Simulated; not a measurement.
A series of calculations on C2H3NO2

**1. Relaxation**

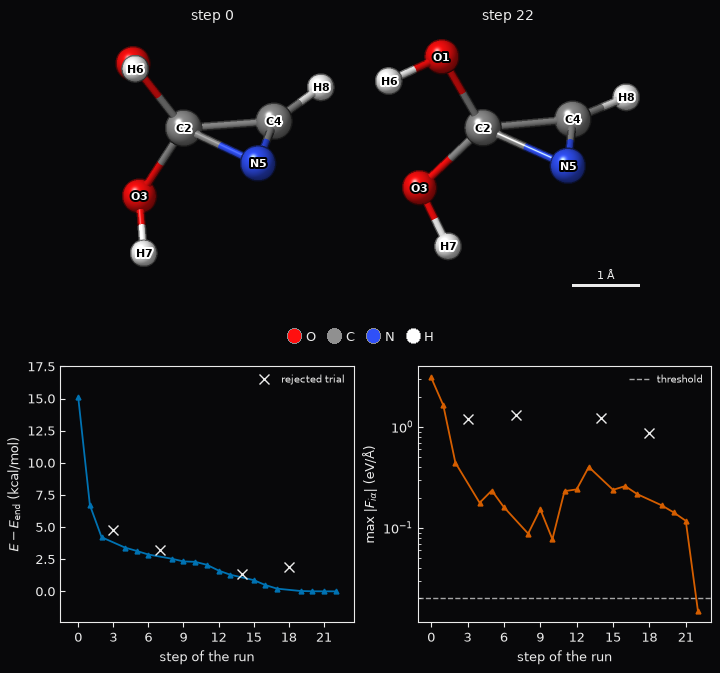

First and last geometry of a relaxation of C2H3NO2, with the history of the run. Style: ball-and-stick. Shown at a tilt.

The run was meant to prepare an end point of a later path (hydrogen shift) calculation, from a guessed geometry; whether the relaxed structure still is that end point isn't judged here.

Level of theory: RKS PBE/def2-SVP.

Input
```yaml
crystal:
  periodic: [false, false, false]
  atoms:
    - { symbol: O, position_ang: [-0.52, 1.3704, 0.3134] }
    - { symbol: C, position_ang: [0.1075, 0.1794, 0.1881] }
    - { symbol: O, position_ang: [1.4905, 0.1803, 0.2067] }
    - { symbol: C, position_ang: [-0.5294, -1.0232, 0.2942] }
    - { symbol: "N", position_ang: [-0.448, -0.7033, -0.9111] }
    - { symbol: H, position_ang: [-0.9585, 1.6397, -0.5652] }
    - { symbol: H, position_ang: [1.8703, -0.0303, -0.6684] }
    - { symbol: H, position_ang: [-0.9203, -1.67, 1.0864] }
basis:
  gaussian: { orbitals: def2-SVP }
hamiltonian:
  xc: pbe
relax:
  f_tol: 0.02
  max_steps: 50
```

Command:
```bash
dft run input.yaml --threads 2 --pin off --max-ram 3072MiB --backend cpu --events-out ev --progress --plain --runs-dir out
```

> Read the history and describe the run.

It converged. Over 18 accepted moves (22 points after the start) the energy falls by 15.1 kcal/mol. Largest force component: 3.1 eV/Å at the start, 0.015 eV/Å at the end. The line search rejected the trial steps at points 3, 7, 14, 18 of the run, counted from 0. The atom that moves furthest after the best rigid fit is H6 (0.73 Å). Largest moves by element: H 0.73 Å, O 0.47 Å, N 0.24 Å, C 0.22 Å. Near-neighbour distances that change, for instance: C2–C4 1.365 → 1.437 Å, O1–H6 1.018 → 0.978 Å, C4–N5 1.250 → 1.288 Å, O1–C2 1.352 → 1.370 Å. Bond angles that change, for instance: C2–C4–H8 138.0° → 156.6°, N5–C4–H8 150.7° → 136.6°, O1–C2–O3 117.5° → 110.4°. Among other motions, torsion angles change about O1–C2 by about 80°, C2–O3 by about 40°. The run took 50 s on 2 threads of Arm Neoverse N1 (shared host), peak memory 0.15 GiB.

**2. Relaxation**

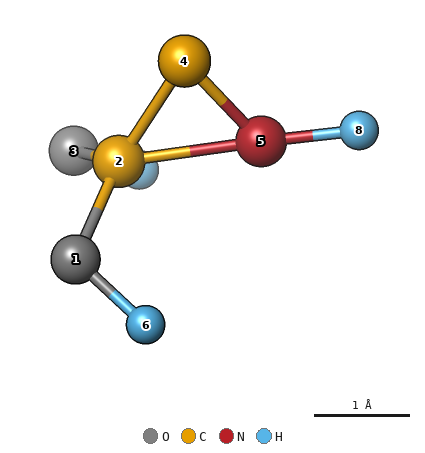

C2H3NO2, before the relaxation. The picture is a ball-and-stick view, seen from a free direction.

The run was meant to prepare an end point of a later path (hydrogen shift) calculation, from a guessed geometry; whether the relaxed structure still is that end point isn't judged here.

The calculation used an electronic-structure code, RKS PBE/def2-SVP.

Input
```yaml
crystal:
  periodic: [false, false, false]
  atoms:
    - { symbol: O, position_ang: [-0.52, 1.3704, 0.3134] }
    - { symbol: C, position_ang: [0.1075, 0.1794, 0.1881] }
    - { symbol: O, position_ang: [1.4905, 0.1803, 0.2067] }
    - { symbol: C, position_ang: [-0.5294, -1.0232, 0.2942] }
    - { symbol: "N", position_ang: [-0.448, -0.7033, -0.9111] }
    - { symbol: H, position_ang: [-0.9585, 1.6397, -0.5652] }
    - { symbol: H, position_ang: [1.8703, -0.0303, -0.6684] }
    - { symbol: H, position_ang: [-0.84922, -1.28339, -1.67538] }
basis:
  gaussian: { orbitals: def2-SVP }
hamiltonian:
  xc: pbe
relax:
  f_tol: 0.02
  max_steps: 50
```

Run as
```bash
dft run input.yaml --threads 2 --pin off --max-ram 3072MiB --backend cpu --events-out ev --progress --plain --runs-dir out
```

What does the optimiser find from here?

Answer. After 26 accepted moves (28 points after the start) the energy has fallen by 143.1 kJ/mol. The largest force component goes from 5.9 to 0.016 eV/Å. The line search rejected the trial steps at points 14, 24 of the run, counted from 0. The atom that moves furthest after the best rigid fit is H6 (1.00 Å). Largest moves by element: H 1.00 Å, O 0.83 Å, C 0.39 Å, N 0.33 Å. Among the contacts that change: C2–C4 1.365 → 1.543 Å, C2–N5 1.515 → 1.409 Å, C4–N5 1.250 → 1.316 Å, O1–H6 1.018 → 0.978 Å. Bond angles that change, for instance: C2–N5–H8 178.1° → 149.8°, C4–N5–H8 122.7° → 141.3°, C2–C4–N5 70.7° → 58.4°. Among other motions, torsion angles change about O1–C2 by about 160°, C2–O3 by about 85°. Cost: 63 s on 2 threads of Arm Neoverse N1, with other jobs on the host, peak memory 0.15 GiB.

History of the run:

| step | E − E(0), kJ/mol | largest force component, eV/Å | note |
| --- | --- | --- | --- |
| 0 | 0.00 | 5.8849 |  |
| 1 | -62.75 | 2.0448 |  |
| 2 | -85.04 | 1.5345 |  |
| 3 | -100.43 | 0.7975 |  |
| 4 | -104.61 | 0.6521 |  |
| 5 | -108.62 | 0.3178 |  |
| 6 | -109.56 | 1.6538 |  |
| 7 | -115.99 | 0.5635 |  |
| 8 | -119.42 | 0.4854 |  |
| 9 | -120.89 | 0.5719 |  |
| 10 | -121.42 | 0.4625 |  |
| 11 | -122.53 | 0.1226 |  |
| 12 | -122.66 | 0.0333 |  |
| 13 | -122.77 | 0.0564 |  |
| 14 | -118.05 | 1.5410 | rejected |
| 15 | -123.55 | 0.1932 |  |
| 16 | -123.65 | 0.7340 |  |
| 17 | -127.64 | 0.3718 |  |
| 18 | -133.73 | 0.7476 |  |
| 19 | -136.09 | 0.5019 |  |
| 20 | -139.46 | 0.4262 |  |
| 21 | -141.27 | 0.2526 |  |
| 22 | -142.78 | 0.0944 |  |
| 23 | -143.02 | 0.0947 |  |
| 24 | -142.99 | 0.2427 | rejected |
| 25 | -143.09 | 0.0318 |  |
| 26 | -143.11 | 0.0607 |  |
| 27 | -143.14 | 0.0213 |  |
| 28 | -143.14 | 0.0157 |  |

The structure at the end:

```xyz
8

O    -0.3839    1.3395   -0.5087
C     0.0564    0.0676   -0.1736
O     1.4079   -0.0084    0.1044
C    -0.8842   -0.9895    0.4427
N    -0.5736   -1.0044   -0.8361
H    -0.5494    1.8113    0.3316
H     1.8428    0.6497   -0.4741
H    -0.7529   -1.5362   -1.7039
```

After the run, drawn alike:

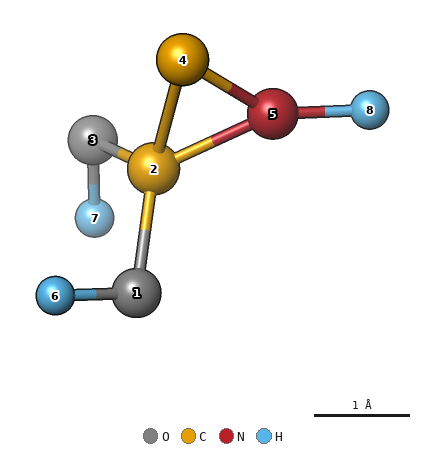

**3. Path**

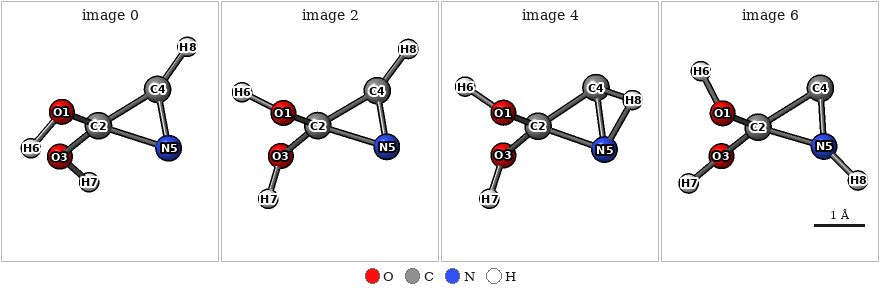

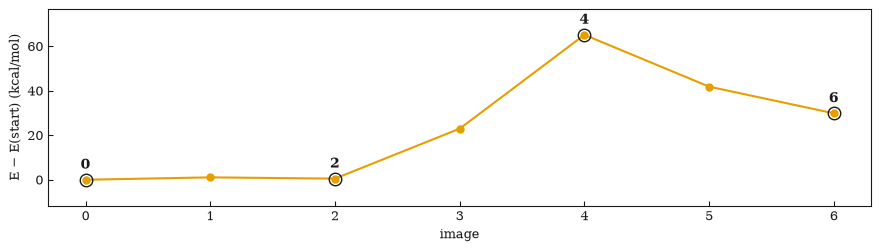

A nudged-elastic-band calculation for C₂H₃NO₂. Images are numbered from 0 (start) to 6 (end). Style: ball-and-stick. Shown from a free direction.

Method: RKS PBE/def2-SVP. Settings: 5 movable images; climbing image; force threshold 0.05 eV/Å; iteration limit 60; starting path through a guess of the saddle point.

> Read off the barrier and say what moves.

The energy climbs by 65.1 kcal/mol to image 4 and then falls by 35.3 kcal/mol, so the end point sits at +29.9 kcal/mol. The path has more than one stage, and so few images may leave a stage unresolved. Breaking: C4–H8 (1.11 → 1.28 at the top → 2.22 Å). Forming: N5–H8 (2.23 → 1.22 at the top → 1.03 Å). The band converged in 43 iterations. The largest component of the band force went from 76 to 0.02 eV/Å. The climbing image converged on the top of the path. Its vibrational analysis gives one imaginary mode (1284i cm⁻¹), as a transition state must have.
